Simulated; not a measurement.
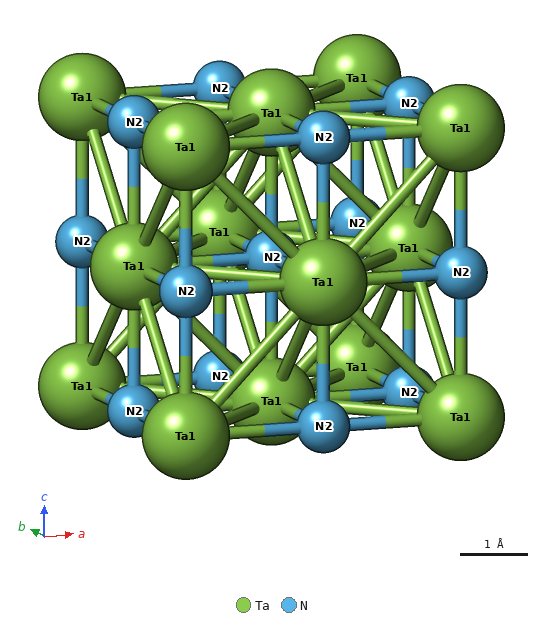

The structure as given in the input (ball-and-stick view of the cell 4 times as large as that of the calculation, set on its symmetry axes, seen slightly off an axis; atoms are numbered from 1 in the order of the input). Near neighbours in the crystal (not all of them lie inside the picture): Ta has 6 N at 2.20 Å and 12 Ta at 3.11 Å; N has 6 Ta at 2.20 Å.

Run report: TaN, single-point calculation

System: TaN (2 atoms in the cell).
Method: DFT, r2SCAN, dispersion d4, plane waves, PAW, no spin polarisation.

Figures and captions count atoms from 1; the log counts them from 0 in places.

**Input**
```yaml
crystal:
  lattice:
    - [0.0, 2.1980245063, 2.1980245063]
    - [2.1980245063, 0.0, 2.1980245063]
    - [2.1980245063, 2.1980245063, 0.0]
  atoms:
    - { symbol: Ta, position: [0.0, 0.0, 0.0] }
    - { symbol: "N", position: [0.5, 0.5, 0.5] }
kpoints:
  mp_grid: { grid: [15, 15, 15] }
  band_path:
    path:
      - [0.0, 0.0, 0.0]
      - [0.5, 0.0, 0.5]
      - [0.625, 0.25, 0.625]
      - [0.375, 0.375, 0.75]
      - [0.0, 0.0, 0.0]
      - [0.5, 0.5, 0.5]
      - [0.5, 0.25, 0.75]
      - [0.5, 0.0, 0.5]
    npoints: 8
scf:
  occupations: { method: cold, width: 0.01 }
hamiltonian:
  xc: r2scan
  pseudopotentials: { kind: paw }
  dispersion: d4
output:
  forces: true
  stress: true
  eigenvalues: true
  populations: true
  write_density: true
  write_potential: true
  elf: true
  volumetric_format: npy
```

Run on 1 thread of Arm Neoverse N1, 24 GiB of memory available, shared host.

Launch command:
```bash
dft run input.yaml --threads 1 --pin off --max-ram 2048MiB --backend cpu --events-out ev --progress --plain --runs-dir out
```

**Output**
```
Engine: dft, aarch64-unknown-linux-gnu
Pseudopotentials: kind: paw
Pseudopotential: Ta, paw, valence charge 13, recommended cutoff 500 eV (meta_gga), Ta.paw
Pseudopotential: N, paw, valence charge 5, recommended cutoff 500 eV (meta_gga), N.paw
Functional definition: r2SCAN
  parameter k0 = 0.174
  parameter k1 = 0.065
  parameter a1 = 4.9479
  exchange = r2scan_x(k0 = k0, k1 = k1, a1 = a1)
  correlation = r2scan_c
Crystal: 2 atoms, lattice volume = 21.239 Å³
Basis set: ecut = 500 eV, 537 PW (Γ), exchange–correlation on 96×96×96 points (64 copies of the dense FFT grid, shifted against one another)
Bands: 13, of which v1, the nominal top of the filled ones, is band 9 counted from 1 (8 counted from 0)
Symmetry: 48 space group operations
Space group: Fm-3m (ITA 225), of the structure as read, at distance tolerance 2.8e-5 Å
k-points: 120 of 3375
Non-local potential: Ta, projectors of the file, l = 0: 3, l = 1: 2, l = 2: 2, l = 3: 1
Non-local potential: N, projectors of the file, l = 0: 2, l = 1: 2, l = 2: 1
PAW form: soft (Blöchl's): semilocal exchange-correlation on the pseudo side does not see the compensation charge
PAW frozen core: Ta, regenerated for the run's functional (the file was generated under x = pbe(κ = 0.804, μ = 0.2195149727645171), c = pbe(β = 0.06672455060314922))
PAW frozen core: N, regenerated for the run's functional (the file was generated under x = pbe(κ = 0.804, μ = 0.2195149727645171), c = pbe(β = 0.06672455060314922))
PAW one-centre angular grid: Ta, 590 points (default); XC on 160 Gauss nodes
PAW one-centre angular grid: N, 302 points (default); XC on 160 Gauss nodes
Initial density: superposition of atomic densities (neutral atoms: chi_scale 0, normalization atom), corrected by the library's trained network
Initial wavefunctions: pseudopotential atomic-orbital guess
Functional: x = r2scan, c = r2scan; τ floored in thin density (d = 2e-4 eV/Å³)
SCF iter   1: F=—  HF=-10331.217445 eV  |F-HF|=—  |Δ(HF+E_count)|=         —  Δρ=7.29e-3  dr2=3.60e-3  dr2_τ=1.33e-1  ethr=1.77e-3  ⟨swp⟩=6.2  Hψ=8625  notcnv=0
preconditioner: auto → none  [insulator: Δε(μ)=0.055 eV  Ē_g=11.707 eV  σ=0.010 eV  W_gap=0.74  n_scr=8 (ndim 8)  ℏωp=25.5 eV  f_vac=0.000  D(μ)=0.97/eV (n_scr^D=14)  ε∞_Penn≈5.7]
SCF iter   2: F=—  HF=-10331.289026 eV  |F-HF|=—  |Δ(HF+E_count)|=   7.16e-2  S|Δr|=    0.00e0  Δρ=5.27e-3  dr2=3.01e-3  dr2_τ=2.14e-4  ethr=2.00e-5  ⟨swp⟩=3.0  Hψ=4230  notcnv=0  defer=20
SCF iter   3: F=—  HF=-10331.291209 eV  |F-HF|=—  |Δ(HF+E_count)|=   2.18e-3  S|Δr|=    0.00e0  Δρ=4.85e-3  dr2=5.14e-3  dr2_τ=5.98e-4  ethr=1.67e-5  ⟨swp⟩=2.3  Hψ=2661  notcnv=0  defer=20
SCF iter   4: F=—  HF=-10331.290151 eV  |F-HF|=—  |Δ(HF+E_count)|=   1.06e-3  S|Δr|=    0.00e0  Δρ=2.85e-3  dr2=1.82e-3  dr2_τ=1.16e-4  ethr=1.67e-5  ⟨swp⟩=2.0  Hψ=2446  notcnv=0  defer=20
SCF iter   5: F=—  HF=-10331.289861 eV  |F-HF|=—  |Δ(HF+E_count)|=   2.90e-4  S|Δr|=    0.00e0  Δρ=2.62e-4  dr2=1.58e-5  dr2_τ=1.07e-6  ethr=1.01e-5  ⟨swp⟩=2.1  Hψ=2511  notcnv=0  defer=20
SCF iter   6: F=—  HF=-10331.289860 eV  |F-HF|=—  |Δ(HF+E_count)|=   7.94e-7  S|Δr|=    0.00e0  Δρ=6.28e-5  dr2=8.59e-7  dr2_τ=5.59e-8  ethr=8.77e-8  ⟨swp⟩=2.3  Hψ=2089  notcnv=0  defer=20
SCF iter   7: F=-10331.289860 eV  HF=-10331.289860 eV  |F-HF|=4.07e-8  |Δ(HF+E_count)|=   6.49e-8  S|Δr|=    0.00e0  Δρ=1.83e-5  dr2=7.44e-8  dr2_τ=4.82e-9  ethr=5.56e-10  ⟨swp⟩=7.7  Hψ=10040  notcnv=0
SCF 1 converged in 7 iterations: F = -10331.289860 eV  dr2 = 7.44e-8
  greatest PAW one-centre occupation: 0.998 electrons in one spin orbital (limit 2), on the Ta atom at site 0 (counted from 0), in its partial waves of l = 0
NSCF: frozen V_eff on 57 k-points
SCF converged after 7 iterations
Stability not checked: this state was not tested for a lower state beside it, because cold or Methfessel-Paxton smearing, or corrected tetrahedra, fill the levels in a way that the test cannot read (fill_not_monotonic; see scf.lower_state_search)
Free energy (F): -10331.289860 eV
Harris-Foulkes:  -10331.289860 eV  (|F-HF|=4.07e-8)
Internal energy: -10331.289862 eV  (E = F + TS)
E sigma→0 (E₀):  -10331.289861 eV
Entropy (-TS):   0.000002 eV (0.001 meV/atom)
Fermi energy:    21.778024 eV
--- Per-component energies (eV) ---
  E_band       = -59.548666
  E_kinetic    = 503.120338
  E_local      = -583.467792  (includes V_loc(G=0)·N_el)
  E_nonlocal   = 59.702159
  E_hartree    = 197.286147
  E_xc         = -265.841250
  E_vxc        = -308.767070  (∫ρ·V_xc dr)
  E_paw        = -8552.297826  (= ΣΔE_a)
  E_vpaw       = -140.671588  (= ΣTr[D̂ρ^β])
  E_aug_tail   = 0.000082  (compensation charges beyond the density's cutoff)
  E_vtau       = 15.960425  (kinetic-family band-sum trace: ∫τ·v_τ [+ j·A + Jᵃ·Aᵃ] dr)
  E_ewald      = -1688.776109
  E_disp       = -0.229767  (pairwise vdW)
  E_core_change = -0.785845  (= ΣΔE_core)
  E_smearing   = 0.000002  (= −TS)
  E_closure    = 0.000000  (closes the sum)
  Σ components = -10331.289860   (vs F -10331.289860, Δ=0.00e0)
--- Forces (eV/Å), atoms counted from 1 ---
  atom   1  Ta    -0.00000000     0.00000000     0.00000000
  atom   2  N      0.00000000     0.00000000     0.00000000
  max |Σ_I F_I| component: 6.51e-30 eV/Å
--- Stress (GPa, compression-positive) ---
       -1.848570      -0.000000      -0.000000
        0.000000      -1.848570      -0.000000
       -0.000000      -0.000000      -1.848570
  P = ⅓ Tr σ = -1.8486 GPa (-18.486 kbar)
--- Band table (eV; the first three rows and the last of 120) ---
  k-point 0: bands = ["-49.6892", "-15.2769", "-15.2769", "-15.2769", "1.8025", "17.6467", "17.6467", "17.6467", "19.6401", "19.6401", "19.6401", "21.9760", "21.9760"]
  k-point 1: bands = ["-49.6866", "-15.3182", "-15.2804", "-15.2804", "1.9103", "17.0829", "17.2747", "17.2747", "19.8183", "19.8183", "19.8818", "22.4145", "22.4145"]
  k-point 2: bands = ["-49.6793", "-15.4332", "-15.2905", "-15.2905", "2.2201", "15.9342", "16.5052", "16.5052", "20.2401", "20.2401", "20.2511", "23.4806", "23.4806"]
  k-point 119: bands = ["-49.6091", "-15.8159", "-15.7867", "-15.5800", "3.6897", "13.8487", "14.5863", "14.6732", "21.2124", "21.9921", "25.3249", "26.0832", "26.7313"]
--- Löwdin populations: 2 sites ---
  site symbol       q [e]
     0     Ta     12.1653
     1      N      5.7583
  spilling = 0.004241 (of n_electrons = 18.000000)
```

**File populations.tsv**
```
# site	symbol	l	j	q
# orbitals = lowdin
# n_electrons = 18.000000
# spilling = 0.004241
0	Ta	0_5S	-	1.953747
0	Ta	0_6S	-	0.461431
0	Ta	1_5P	-	5.985512
0	Ta	2_5D	-	3.764625
1	N	0_2S	-	1.477715
1	N	1_2P	-	4.280631
```

**File rho_z.tsv**
```
# z_ang	rho[e/angstrom^3]
# format = dft-planar-average/11
# lattice	0.000000000	2.198024506	2.198024506
# lattice	2.198024506	0.000000000	2.198024506
# lattice	2.198024506	2.198024506	0.000000000
# sites	2
# site	73	0.000000000	0.000000000	0.000000000
# site	7	2.198024506	2.198024506	2.198024506
0.000000	1.149098e0
0.129520	1.138189e0
0.259040	1.101261e0
0.388560	1.031600e0
0.518079	9.317007e-1
0.647599	8.191459e-1
0.777119	7.214230e-1
0.906639	6.634897e-1
1.036159	6.546692e-1
1.165679	6.827450e-1
1.295198	7.218075e-1
1.424718	7.498916e-1
1.554238	7.593009e-1
1.683758	7.498916e-1
1.813278	7.218075e-1
1.942798	6.827450e-1
2.072317	6.546692e-1
2.201837	6.634897e-1
2.331357	7.214230e-1
2.460877	8.191459e-1
2.590397	9.317007e-1
2.719917	1.031600e0
2.849436	1.101261e0
2.978956	1.138189e0
```

**File v_z.tsv**
```
# z_ang	v_es[eV]	v_tot[eV]
# format = dft-planar-average/11
# xc	r2scan
# density_cutoff_ev	2000
# datasets	Ta=:simpson_from_first_knot:soft:shift=0	N=:simpson_from_first_knot:soft:shift=0
# lattice	0.000000000	2.198024506	2.198024506
# lattice	2.198024506	0.000000000	2.198024506
# lattice	2.198024506	2.198024506	0.000000000
# sites	2
# site	73	0.000000000	0.000000000	0.000000000
# site	7	2.198024506	2.198024506	2.198024506
0.000000	1.313050e0	-1.413076e1
0.129520	1.709514e0	-1.370752e1
0.259040	2.845708e0	-1.247080e1
0.388560	4.550996e0	-1.058733e1
0.518079	6.601181e0	-8.255529e0
0.647599	8.636760e0	-5.839480e0
0.777119	1.019362e1	-3.941733e0
0.906639	1.108709e1	-2.835388e0
1.036159	1.141522e1	-2.424992e0
1.165679	1.136159e1	-2.470217e0
1.295198	1.110467e1	-2.706518e0
1.424718	1.082069e1	-2.999694e0
1.554238	1.069501e1	-3.153774e0
1.683758	1.082069e1	-2.999694e0
1.813278	1.110467e1	-2.706518e0
1.942798	1.136159e1	-2.470217e0
2.072317	1.141522e1	-2.424992e0
2.201837	1.108709e1	-2.835388e0
2.331357	1.019362e1	-3.941733e0
2.460877	8.636760e0	-5.839480e0
2.590397	6.601181e0	-8.255529e0
2.719917	4.550996e0	-1.058733e1
2.849436	2.845708e0	-1.247080e1
2.978956	1.709514e0	-1.370752e1
```

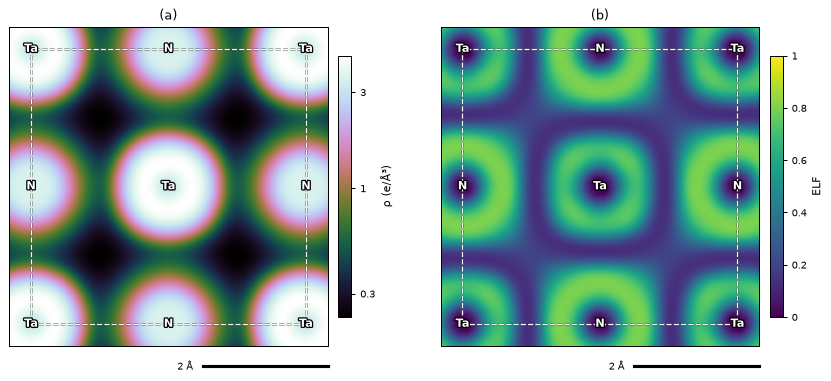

(a) valence pseudo-density; (b) ELF on the (010) plane of the conventional cell. The plane passes through Ta and N nuclei. Ta–N (2.20 Å): ρ is about 0.53 e/Å³ halfway; the ELF is about 0.15 at the midpoint. Ta–Ta (3.11 Å): ρ is about 0.23 e/Å³ halfway; the ELF is about 0.20 at the midpoint. Away from the nuclei the density in this plane falls to 0.23 e/Å³ at its lowest. The strong features right at Ta lie inside the PAW spheres (semicore, d or f shells) and say nothing about bonding. The fields are those of the smooth PAW valence density.

**Results in brief**

```csv
quantity,value
outcome,converged
space group (tolerance 0.01 Å),Fm-3m (225)
electrons treated,18
free energy,−10331.2899 eV
Fermi energy,21.778 eV
pressure,−1.85 GPa
largest force (length of the vector),under 0.001 eV/Å
wall time,11 s
peak memory,0.38 GiB
```

**Notes**

Settings chosen away from the usual ones: scf.occupations.method = "cold", scf.occupations.width = 0.01, hamiltonian.dispersion = "d4". Spin–orbit coupling is left out, which matters for Ta.
